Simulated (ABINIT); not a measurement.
## Si: workfunction calculation

System: Si (2 atoms in the cell).
Method: Kohn-Sham DFT of a periodic cell, PBE, JTH PAW PBE v2.0, no spin polarisation (ABINIT 10.8.3).

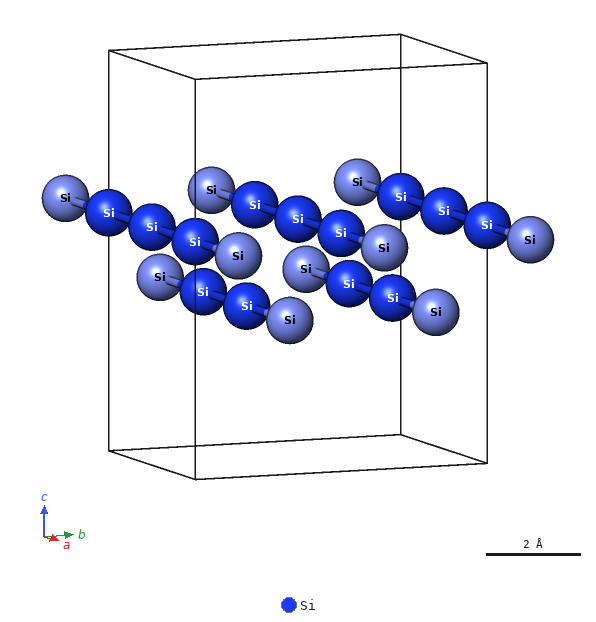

Figure 1. The structure (ball-and-stick view of the 2 × 2 repeat of the cell, with the vacuum cut short, seen slightly off an axis; neighbours outside the cell are drawn fainter). An atom can appear more than once, as a periodic image.

## Input
```
# Pseudopotentials
pp_dirpath "./"
pseudos "Si.GGA_PBE-JTH.xml"

# Structure
acell 4.6216464912 6.3692841085 51.7948041512
rprim
     1.0000000000     0.0000000000     0.0000000000
     0.0000000000     1.0000000000     0.0000000000
     0.0000000000     0.0000000000     1.0000000000
ntypat 1
znucl 14
natom 2
typat 1 1
xred
     0.0000000000     0.0000000000     0.3217023500
     0.5000000000     0.5000000000     0.2620576500
chkprim 0
chksymtnons 0
tolsym 1.0e-6

# Plane-wave basis
ecut 15.0
pawecutdg 30.0
pawxcdev 0

# k points
kptopt 1
ngkpt 11 8 1
nshiftk 1
shiftk 0.0 0.0 0.0

# Exchange and correlation
ixc 11

# Bands and occupations
nband 8
occopt 3
tsmear 0.05 eV

# SCF cycle
nstep 120
tolvrs 1.0e-9

# Output
iomode 3
prtwf 0
prteig 0
prtebands 0
enunit 2
prtden 1
prtvha 1
prtvclmb 1
prtpot 1
```

Hardware: 4 threads of Arm Neoverse V2, 24 GiB of memory available, shared host.

Launch command:
```bash
mpirun --bind-to none -np 4 abinit run.abi > log 2>&1
```

## The program's output
```
.Version 10.8.3 of ABINIT
 Symmetries : space group Pm m n (# 59); Bravais oP (primitive ortho.)
================================================================================
 Values of the parameters that define the memory need of the present run
     intxc =       0    ionmov =       0      iscf =      17    lmnmax =       8
     lnmax =       4     mgfft =     192  mpssoang =       2    mqgrid =   12771
     natom =       2  nloc_mem =       2    nspden =       1   nspinor =       1
    nsppol =       1      nsym =       8    n1xccc =       1    ntypat =       1
    occopt =       3   xclevel =       2
       mpw =        4298          nfft =       82944          nkpt =          30
Pmy_natom=         1
 PAW method is used; the additional fine FFT grid is defined by:
   mgfftf=       256    nfftf =    196608
================================================================================
================================================================================

--------------------------------------------------------------------------------
------------- Echo of variables that govern the present computation ------------
--------------------------------------------------------------------------------
 -outvars: echo values of preprocessed input variables --------
            acell      4.6216464912E+00  6.3692841085E+00  5.1794804151E+01 Bohr
              amu      2.80855000E+01
          chkprim           0
      chksymtnons           0
             ecut      1.50000000E+01 Hartree
           enunit           2
              ixc          11
         kptrlatt       11    0    0      0    8    0      0    0    1
          kptrlen      5.08381114E+01
            natom           2
            nband           8
            ngfft          18      24     192
          ngfftdg          24      32     256
             nkpt          30
            nstep         120
             nsym           8
           ntypat           1
           occopt           3
        pawecutdg      3.00000000E+01 Hartree
         pawxcdev           0
        prtebands           0
           prteig           0
           prtpot           1
         prtvclmb           1
           prtvha           1
            prtwf           0
          spgroup          59
           tolsym      1.00000000E-06
           tolvrs      1.00000000E-09
           tsmear      1.83746611E-03 Hartree
            typat      1  1
           useylm           1
           xangst      0.0000000000E+00  0.0000000000E+00  8.8174206753E+00
                       1.2228349992E+00  1.6852399988E+00  7.1826411626E+00
            xcart      0.0000000000E+00  0.0000000000E+00  1.6662510213E+01
                       2.3108232456E+00  3.1846420542E+00  1.3573224658E+01
             xred      0.0000000000E+00  0.0000000000E+00  3.2170235000E-01
                       5.0000000000E-01  5.0000000000E-01  2.6205765000E-01
            znucl       14.00000

================================================================================

 chkinp: Checking input parameters for consistency.

================================================================================
== DATASET  1 ==================================================================

--- !DatasetInfo
iteration_state: {dtset: 1, }
dimensions: {natom: 2, nkpt: 30, mband: 8, nsppol: 1, nspinor: 1, nspden: 1, mpw: 4298, }
cutoff_energies: {ecut:  15.0, pawecutdg:  30.0, }
electrons: {nelect:   8.00000000E+00, charge:   0.00000000E+00, occopt:   3.00000000E+00, tsmear:   1.83746611E-03, }
meta: {optdriver: 0, ionmov: 0, optcell: 0, iscf: 17, paral_kgb: 0, }
...

 Exchange-correlation functional for the present dataset will be:
  GGA: Perdew-Burke-Ernzerhof functional - ixc=11
  J.P.Perdew, K.Burke, M.Ernzerhof, PRL 77, 3865 (1996)

 Real(R)+Recip(G) space primitive vectors, cartesian coordinates (Bohr,Bohr^-1):
 R(1)=  4.6216465  0.0000000  0.0000000  G(1)=  0.2163731  0.0000000  0.0000000
 R(2)=  0.0000000  6.3692841  0.0000000  G(2)=  0.0000000  0.1570035  0.0000000
 R(3)=  0.0000000  0.0000000 51.7948042  G(3)=  0.0000000  0.0000000  0.0193070
 Unit cell volume ucvol=  1.5246619E+03 bohr^3
 Angles (23,13,12)=  9.00000000E+01  9.00000000E+01  9.00000000E+01 degrees

 Coarse grid specifications (used for wave-functions):

 getcut: wavevector=  0.0000  0.0000  0.0000  ngfft=  18  24 192
         ecut(hartree)=     15.000   => boxcut(ratio)=   2.12620

 Fine grid specifications (used for densities):

 getcut: wavevector=  0.0000  0.0000  0.0000  ngfft=  24  32 256
         ecut(hartree)=     30.000   => boxcut(ratio)=   2.00460

--- Pseudopotential description ------------------------------------------------
- pspini: atom type   1  psp file is ./Si.GGA_PBE-JTH.xml
 Pseudopotential format is: paw10
 basis_size (lnmax)=  4 (lmn_size=  8), orbitals=   0   0   1   1
 Spheres core radius: rc_sph= 1.90944987
 Shapefunction is BESSEL type: shapef(r,l)=aa(1,l)*jl(q(1,l)*r)+aa(2,l)*jl(q(2,l)*r)
 Radius for shape functions =  1.60149249
 Compensation charge density is not taken into account in XC energy/potential

   7.57164669E+01                                ecore*ucvol(ha*bohr**3)
--------------------------------------------------------------------------------

================================================================================

--- !BeginCycle
iteration_state: {dtset: 1, }
solver: {iscf: 17, nstep: 120, nline: 4, wfoptalg: 10, }
tolerances: {tolvrs: 1.00E-09, }
...

     iter   Etot(hartree)      deltaE(h)  residm     nres2
 ETOT  1  -7.9067436658341    -7.907E+00 1.406E-02 5.472E-01
 ETOT  2  -7.9153592536504    -8.616E-03 4.592E-04 9.039E-02
 ETOT  3  -7.9139536128803     1.406E-03 8.265E-05 9.241E-03
 ETOT  4  -7.9138279161227     1.257E-04 3.504E-05 3.441E-03
 ETOT  5  -7.9136929196232     1.350E-04 1.062E-05 1.304E-03
 ETOT  6  -7.9136731241942     1.980E-05 3.424E-05 9.947E-04
 ETOT  7  -7.9136035565936     6.957E-05 1.052E-05 5.362E-04
 ETOT  8  -7.9135804298271     2.313E-05 6.114E-06 3.224E-04
 ETOT  9  -7.9135474207210     3.301E-05 1.519E-05 1.946E-04
 ETOT 10  -7.9135213149565     2.611E-05 4.226E-04 1.394E-04
[... 46 further cycles ...]
 ETOT 57  -7.9134900897775     2.145E-08 8.309E-09 6.223E-09
 ETOT 58  -7.9134901052736    -1.550E-08 5.634E-09 4.783E-09
 ETOT 59  -7.9134900516624     5.361E-08 3.815E-08 8.320E-09
 ETOT 60  -7.9134900961417    -4.448E-08 6.085E-09 3.918E-09
 ETOT 61  -7.9134900557896     4.035E-08 5.496E-07 1.096E-08
 ETOT 62  -7.9134900791765    -2.339E-08 2.318E-08 9.537E-09
 ETOT 63  -7.9134900644176     1.476E-08 1.200E-08 1.308E-08
 ETOT 64  -7.9134901409475    -7.653E-08 4.988E-08 3.106E-09
 ETOT 65  -7.9134901474435    -6.496E-09 2.967E-08 2.285E-09
 ETOT 66  -7.9134901608572    -1.341E-08 2.176E-08 1.907E-10

 At SCF step   66       nres2   =  1.91E-10 < tolvrs=  1.00E-09 =>converged.

 Cartesian components of stress tensor (hartree/bohr^3)
  sigma(1 1)= -4.92860109E-06  sigma(3 2)=  0.00000000E+00
  sigma(2 2)=  9.38858870E-06  sigma(3 1)=  0.00000000E+00
  sigma(3 3)= -7.38156594E-07  sigma(2 1)=  0.00000000E+00

--- !ResultsGS
iteration_state: {dtset: 1, }
comment   : Summary of ground state results
lattice_vectors:
- [  4.6216465,   0.0000000,   0.0000000, ]
- [  0.0000000,   6.3692841,   0.0000000, ]
- [  0.0000000,   0.0000000,  51.7948042, ]
lattice_lengths: [   4.62165,    6.36928,   51.79480, ]
lattice_angles: [ 90.000,  90.000,  90.000, ] # degrees, (23, 13, 12)
lattice_volume:   1.5246619E+03
convergence: {deltae: -1.341E-08, res2:  1.907E-10, residm:  2.176E-08, diffor: null, }
etotal    :  -7.91349016E+00
entropy   :   0.00000000E+00
fermie    :  -1.06325623E-01
cartesian_stress_tensor: # hartree/bohr^3
- [ -4.92860109E-06,   0.00000000E+00,   0.00000000E+00, ]
- [  0.00000000E+00,   9.38858870E-06,   0.00000000E+00, ]
- [  0.00000000E+00,   0.00000000E+00,  -7.38156594E-07, ]
pressure_GPa:  -3.6500E-02
xred      :
- [  0.0000E+00,   0.0000E+00,   3.2170E-01, Si]
- [  5.0000E-01,   5.0000E-01,   2.6206E-01, Si]
cartesian_forces: # hartree/bohr
- [ -0.00000000E+00,  -0.00000000E+00,   1.55516272E-04, ]
- [ -0.00000000E+00,  -0.00000000E+00,  -1.55516272E-04, ]
force_length_stats: {min:   1.55516272E-04, max:   1.55516272E-04, mean:   1.55516272E-04, }
...

 Integrated electronic density in atomic spheres:
 ------------------------------------------------
 Atom  Sphere_radius  Integrated_density
    1        1.90945          1.47067223
    2        1.90945          1.47891377

================================================================================

 ----iterations are completed or convergence reached----

 Mean square residual over all n,k,spin=   77.408E-11; max=  21.759E-09
 reduced coordinates (array xred) for    2 atoms
       0.000000000000      0.000000000000      0.321702350000
       0.500000000000      0.500000000000      0.262057650000
 rms dE/dt=  4.6505E-03; max dE/dt=  8.0549E-03; dE/dt below (all hartree)
    1       0.000000000000      0.000000000000     -0.008054934863
    2       0.000000000000      0.000000000000      0.008054934863

 cartesian coordinates (angstrom) at end:
    1      0.00000000000000     0.00000000000000     8.81742067529838
    2      1.22283499916684     1.68523999884913     7.18264116264649

 cartesian forces (hartree/bohr) at end:
    1     -0.00000000000000    -0.00000000000000     0.00015551627224
    2     -0.00000000000000    -0.00000000000000    -0.00015551627224
 frms,max,avg= 8.9787362E-05 1.5551627E-04   0.000E+00  0.000E+00  0.000E+00 h/b

 cartesian forces (eV/Angstrom) at end:
    1     -0.00000000000000    -0.00000000000000     0.00799696824998
    2     -0.00000000000000    -0.00000000000000    -0.00799696824998
 frms,max,avg= 4.6170518E-03 7.9969682E-03   0.000E+00  0.000E+00  0.000E+00 e/A
 length scales=  4.621646491200  6.369284108500 51.794804151200 bohr
              =  2.445669998334  3.370479997698 27.408629981405 angstroms
 Fermi (or HOMO) energy (hartree) =  -0.10633   Average Vxc (hartree)=  -0.08201
 Eigenvalues (hartree) for nkpt=  30  k points:
 kpt#   1, nband=  8, wtk=  0.01136, kpt=  0.0000  0.0000  0.0000 (reduced coord)
  -0.57142   -0.37629   -0.18172   -0.14957   -0.05153    0.02290    0.05226    0.05326
      occupation numbers for kpt#   1
   2.00000    2.00000    2.00000    2.00000    0.00000    0.00000    0.00000    0.00000
 prteigrs : prtvol=0 or 1, do not print more k-points.

 Fermi (or HOMO) energy (eV) =  -2.89327   Average Vxc (eV)=  -2.23155
 Eigenvalues (   eV  ) for nkpt=  30  k points:
 kpt#   1, nband=  8, wtk=  0.01136, kpt=  0.0000  0.0000  0.0000 (reduced coord)
 -15.54924  -10.23930   -4.94484   -4.06989   -1.40229    0.62309    1.42197    1.44939
 prteigrs : prtvol=0 or 1, do not print more k-points.

--- !EnergyTerms
iteration_state     : {dtset: 1, }
comment             : Components of total free energy in Hartree
kinetic             :  2.89768733306494E+00
hartree             :  4.36374772088321E+01
xc                  : -4.72958837301180E+00
Ewald energy        :  3.73818773564679E+01
psp_core            :  4.96611532577183E-02
local_psp           : -9.08677141202773E+01
PAW spherical_terms :  3.71726866253664E+00
internal            : -7.91333077912988E+00
'-kT*entropy'       : -1.68158745663732E-04
total_energy        : -7.91349893787554E+00
total_energy_eV     : -2.15337276155692E+02
...

--- !EnergyTermsDC
iteration_state     : {dtset: 1, }
comment             : '"Double-counting" decomposition of free energy'
band_energy         : -2.31688431149703E+00
Ewald energy        :  3.73818773564679E+01
psp_core            :  4.96611532577183E-02
xc_dc               : -4.50296471531113E+01
PAW spherical_terms :  2.00167095277126E+00
internal            : -7.91332200211152E+00
'-kT*entropy'       : -1.68158745663732E-04
total_energy_dc     : -7.91349016085718E+00
total_energy_dc_eV  : -2.15337037320855E+02
...

--- !EnergyTermsWithPAWCore
iteration_state     : {dtset: 1, }
comment             : 'Components of total free energy, including PAW core contributions'
Total energy        : -5.80011822138022E+02
Total energy DC     : -5.80011813361004E+02
Total energy (eV)   : -1.57829257194329E+04
Total energy DC (eV): -1.57829254805981E+04
...

 Cartesian components of stress tensor (hartree/bohr^3)
  sigma(1 1)= -4.92860109E-06  sigma(3 2)=  0.00000000E+00
  sigma(2 2)=  9.38858870E-06  sigma(3 1)=  0.00000000E+00
  sigma(3 3)= -7.38156594E-07  sigma(2 1)=  0.00000000E+00

-Cartesian components of stress tensor (GPa)         [Pressure= -3.6500E-02 GPa]
- sigma(1 1)= -1.45004450E-01  sigma(3 2)=  0.00000000E+00
- sigma(2 2)=  2.76221816E-01  sigma(3 1)=  0.00000000E+00
- sigma(3 3)= -2.17173168E-02  sigma(2 1)=  0.00000000E+00

== END DATASET(S) ==============================================================
================================================================================

 -outvars: echo values of variables after computation  --------
            acell      4.6216464912E+00  6.3692841085E+00  5.1794804151E+01 Bohr
           etotal     -7.9134901609E+00
            fcart     -0.0000000000E+00 -0.0000000000E+00  1.5551627224E-04
                      -0.0000000000E+00 -0.0000000000E+00 -1.5551627224E-04
           strten     -4.9286010920E-06  9.3885886988E-06 -7.3815659437E-07
                       0.0000000000E+00  0.0000000000E+00  0.0000000000E+00
           xangst      0.0000000000E+00  0.0000000000E+00  8.8174206753E+00
                       1.2228349992E+00  1.6852399988E+00  7.1826411626E+00
             xred      0.0000000000E+00  0.0000000000E+00  3.2170235000E-01
                       5.0000000000E-01  5.0000000000E-01  2.6205765000E-01
 Calculation completed.
```

## Key numbers

```tsv
quantity	value
outcome	converged
electrons treated	8
free energy	−215.3370 eV
work function	4.71 eV
Fermi energy	−2.893 eV
gap on the k-point mesh	none (metallic)
largest force (length of the vector)	0.008 eV/Å
wall time	41 s (CPU time 2.7 min)
peak memory	0.52 GiB
```
